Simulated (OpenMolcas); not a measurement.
## Run report: Cr³⁺ complex, multiconfigurational calculation

Cr³⁺ with 6 ligands (H2O; tetragonal octahedron, 2.08 Å), with no charges around it. Computed at this level: state-averaged SS-CASPT2, IPEA shift 0.25, imaginary shift 0.1 hartree, closed shells 3s 3p of the metal and the valence shells of the ligands correlated, active space 3 electrons in the shell 3d, basis ANO-RCC-VTZP on the metal and ANO-RCC-VDZP on the ligands, DKH2 scalar Hamiltonian, spin-orbit coupling by RASSI with atomic mean-field integrals (OpenMolcas).

## Input file
```
&GATEWAY
Coord
19

Cr 0.0 0.0 0.0
O 2.080000 0.000000 0.000000
H 2.656978 0.779741 0.000000
H 2.656978 -0.779741 0.000000
O 0.000000 2.080000 0.000000
H 0.000000 2.656978 0.779741
H 0.000000 2.656978 -0.779741
O -2.080000 0.000000 0.000000
H -2.656978 0.779741 0.000000
H -2.656978 -0.779741 0.000000
O 0.000000 -2.080000 0.000000
H 0.000000 -2.656978 0.779741
H 0.000000 -2.656978 -0.779741
O 0.000000 0.000000 1.976000
H 0.779741 0.000000 2.552978
H -0.779741 0.000000 2.552978
O 0.000000 0.000000 -1.976000
H 0.779741 0.000000 -2.552978
H -0.779741 0.000000 -2.552978
Basis=Cr.ANO-RCC-VTZP,H.ANO-RCC-VDZP,O.ANO-RCC-VDZP
Group=XYZ
NoMove
AngMom=0.0 0.0 0.0
AMFI
RICD
&SEWARD
&RASSCF
FileOrb=start.orb
Symmetry=1
Spin=4
nActEl=3 0 0
Inactive=18 21
Ras2=5 0
CIRoot=10 10 1
SDav=10
CIMx=300
Iter=150 100
PrWF=0.3
OrbListing=Nothing
MaxOrb=0
LevShft=1.0
>>> COPY $Project.JobIph JOB001
&RASSCF
FileOrb=start.orb
Symmetry=1
Spin=2
nActEl=3 0 0
Inactive=18 21
Ras2=5 0
CIRoot=40 40 1
SDav=40
CIMx=300
Iter=150 100
PrWF=0.3
OrbListing=Nothing
MaxOrb=0
LevShft=1.0
>>> COPY $Project.JobIph JOB002
&RASSI
NrOfJobIphs=2 10 40
1 2 3 4 5 6 7 8 9 10
1 2 3 4 5 6 7 8 9 10 11 12 13 14 15 16 17 18 19 20 21 22 23 24 25 26 27
28 29 30 31 32 33 34 35 36 37 38 39 40
IphNames
JOB001
JOB002
EJob
SpinOrbit
DIPRint=1.0
SOCoupling=1000.0
Subsets=2
Property=9
'ANGMOM' 1 'ANGMOM' 2 'ANGMOM' 3 'MLTPL  1' 1 'MLTPL  1' 2 'MLTPL  1' 3
'AMFI' 1 'AMFI' 2 'AMFI' 3
SOProperty=3
'ANGMOM' 1 'ANGMOM' 2 'ANGMOM' 3
>>> COPY JOB001 $Project.JobIph
&CASPT2
Multistate=10 1 2 3 4 5 6 7 8 9 10
NoMult
Frozen=5 6
IPEA=0.25
Imaginary=0.1
MaxIter=60
WThr=0.0 0.3 0.05
PrWF=0.5
NoMix
>>> COPY JOB002 $Project.JobIph
&CASPT2
Multistate=40 1 2 3 4 5 6 7 8 9 10 11 12 13 14 15 16 17 18 19 20 21 22
23 24 25 26 27 28 29 30 31 32 33 34 35 36 37 38 39 40
NoMult
Frozen=5 6
IPEA=0.25
Imaginary=0.1
MaxIter=60
WThr=0.0 0.3 0.05
PrWF=0.5
NoMix
```

The file start.orb holds starting orbitals from an earlier step. A driver script formed the levels outside the program, from RASSI's spin-orbit matrix and the CASPT2 energies (for multi-state variants, the effective Hamiltonian), averaged over the components of each term or state. The log and the time are those of the CASPT2 step.

Command:
```bash
OMP_NUM_THREADS=1 MOLCAS_MEM=2457 MOLCAS_PROJECT=a pymolcas a.inp > a.log  # once for each step of the input, in one work folder
```

## Log (extracts)
```
--- CASPT2 ---
Orbital specifications:
      -----------------------

      Symmetry species                           1   2
                                                ag  au
      Frozen orbitals                            5   6
      Inactive orbitals                         13  15
      Active orbitals                            5   0
      Secondary orbitals                        79  80
      Deleted orbitals                           0   0
      Number of basis functions                102 101
Type of calculation                        SS-CASPT2
      Fock operator                              state-specific
      IPEA shift                                 0.25
      Real shift                                 0.00
      Imaginary shift                            0.10
      The input orbitals will be transformed to quasi-canonical
Reference energy:       -1505.3913781711
      E2 (Non-variational):      -1.7072513954
      Shift correction:          -0.0012381604
      E2 (Variational):          -1.7084895558
      Total energy:           -1507.0998677269
      Residual norm:              0.0000002756
      Reference weight:           0.70738
      Contributions to the CASPT2 correlation energy
      Active & Virtual Only:         -0.0208026569
      One Inactive Excited:          -0.1910416636
      Two Inactive Excited:          -1.4954070750
Reference energy:       -1505.3396578689
      E2 (Non-variational):      -1.7003251393
      Shift correction:          -0.0012229160
      E2 (Variational):          -1.7015480553
      Total energy:           -1507.0412059242
      Residual norm:              0.0000004637
      Reference weight:           0.70894
      Contributions to the CASPT2 correlation energy
      Active & Virtual Only:         -0.0200214755
      One Inactive Excited:          -0.1930083787
      Two Inactive Excited:          -1.4872952851
::    CASPT2 Root  1     Total energy:  -1507.09986773
::    CASPT2 Root  2     Total energy:  -1507.04120592
::    CASPT2 Root  3     Total energy:  -1507.03574406
::    CASPT2 Root  4     Total energy:  -1507.03189827
::    CASPT2 Root  5     Total energy:  -1507.00984827
::    CASPT2 Root  6     Total energy:  -1507.00713896
::    CASPT2 Root  7     Total energy:  -1506.99943029
::    CASPT2 Root  8     Total energy:  -1506.95520570
::    CASPT2 Root  9     Total energy:  -1506.95228621
::    CASPT2 Root 10     Total energy:  -1506.95296306
--- CASPT2 ---
Orbital specifications:
      -----------------------

      Symmetry species                           1   2
                                                ag  au
      Frozen orbitals                            5   6
      Inactive orbitals                         13  15
      Active orbitals                            5   0
      Secondary orbitals                        79  80
      Deleted orbitals                           0   0
      Number of basis functions                102 101
Type of calculation                        SS-CASPT2
      Fock operator                              state-specific
      IPEA shift                                 0.25
      Real shift                                 0.00
      Imaginary shift                            0.10
      The input orbitals will be transformed to quasi-canonical
Reference energy:       -1505.3025184785
      E2 (Non-variational):      -1.7284037694
      Shift correction:          -0.0012714795
      E2 (Variational):          -1.7296752489
      Total energy:           -1507.0321937274
      Residual norm:              0.0000002683
      Reference weight:           0.70381
      Contributions to the CASPT2 correlation energy
      Active & Virtual Only:         -0.0287105505
      One Inactive Excited:          -0.1973157731
      Two Inactive Excited:          -1.5023774458
Reference energy:       -1505.3019336686
      E2 (Non-variational):      -1.7286695073
      Shift correction:          -0.0012738662
      E2 (Variational):          -1.7299433736
      Total energy:           -1507.0318770421
      Residual norm:              0.0000002646
      Reference weight:           0.70371
      Contributions to the CASPT2 correlation energy
      Active & Virtual Only:         -0.0285844084
      One Inactive Excited:          -0.1978878828
      Two Inactive Excited:          -1.5021972161
::    CASPT2 Root  1     Total energy:  -1507.03219373
::    CASPT2 Root  2     Total energy:  -1507.03187704
::    CASPT2 Root  3     Total energy:  -1507.02833433
::    CASPT2 Root  4     Total energy:  -1507.02798812
::    CASPT2 Root  5     Total energy:  -1507.02764441
::    CASPT2 Root  6     Total energy:  -1507.00241829
::    CASPT2 Root  7     Total energy:  -1507.00122716
::    CASPT2 Root  8     Total energy:  -1507.00096142
::    CASPT2 Root  9     Total energy:  -1506.98515932
::    CASPT2 Root 10     Total energy:  -1506.97267093
::    CASPT2 Root 11     Total energy:  -1506.97024278
::    CASPT2 Root 12     Total energy:  -1506.96665905
::    CASPT2 Root 13     Total energy:  -1506.96788805
::    CASPT2 Root 14     Total energy:  -1506.95947971
::    CASPT2 Root 15     Total energy:  -1506.95549546
::    CASPT2 Root 16     Total energy:  -1506.96257645
::    CASPT2 Root 17     Total energy:  -1506.95785507
::    CASPT2 Root 18     Total energy:  -1506.94759031
::    CASPT2 Root 19     Total energy:  -1506.94429180
::    CASPT2 Root 20     Total energy:  -1506.93464662
::    CASPT2 Root 21     Total energy:  -1506.91257812
::    CASPT2 Root 22     Total energy:  -1506.91203294
::    CASPT2 Root 23     Total energy:  -1506.89927567
::    CASPT2 Root 24     Total energy:  -1506.89838117
::    CASPT2 Root 25     Total energy:  -1506.89419757
::    CASPT2 Root 26     Total energy:  -1506.89536757
::    CASPT2 Root 27     Total energy:  -1506.90520400
::    CASPT2 Root 28     Total energy:  -1506.90035341
::    CASPT2 Root 29     Total energy:  -1506.89984813
::    CASPT2 Root 30     Total energy:  -1506.89150487
```

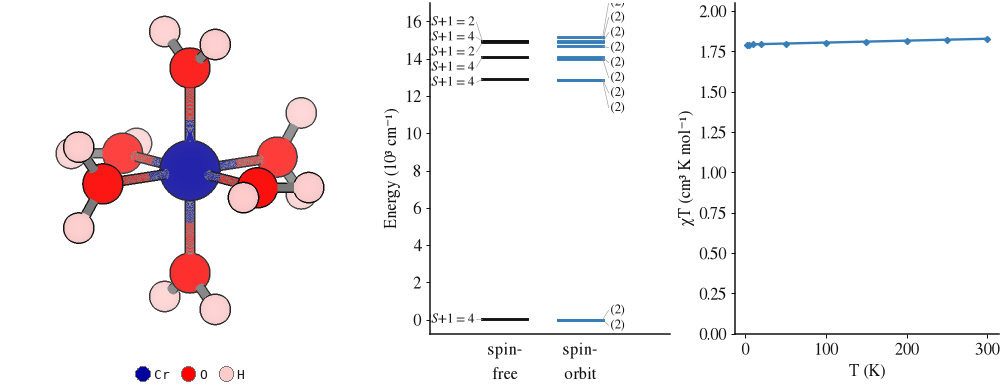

Figure 1. Cr³⁺ (3d³) with 6 ligands, H₂O, at 2.08 Å (arrangement: tetragonal octahedron, Ci), axial distortion 0.95, and its levels and susceptibility. Labels give the representation in O, Td, D4 or D3 as the site allows (double group for half-integer spin) where it could be assigned and, in brackets, the degeneracy; spin-free states, where drawn, share the zero of the spin-orbit levels. Powder susceptibility by Van Vleck's formula. The ground level is a Kramers doublet, 100 % from states of spin multiplicity 4. Its principal g values are 1.14, 1.43 and 5.56, easy-axis. The next level lies at 0.40 cm⁻¹. χT is 1.79 cm³ K mol⁻¹ at 2 K and 1.83 at 300 K, an effective moment of 3.82 μB.

## Results in brief

| quantity | value |
| --- | --- |
| outcome | converged |
| energy of the lowest spin-free term | −1507.09987 hartree |
| energy of the lowest spin-orbit level | −1507.09994 hartree |
| CASPT2 correlation energy | −1.7085 hartree |
| largest spread among components of a term | 0.0 cm⁻¹ |
| lowest reference weight | 0.698 |
| hardware | 1 thread of Arm Neoverse V1, 24 GiB of memory available, shared host |
| wall time | 9 min |
| peak memory | 0.2 GiB |

## Notes

Caveats: distances are set from ionic radii, not optimised.
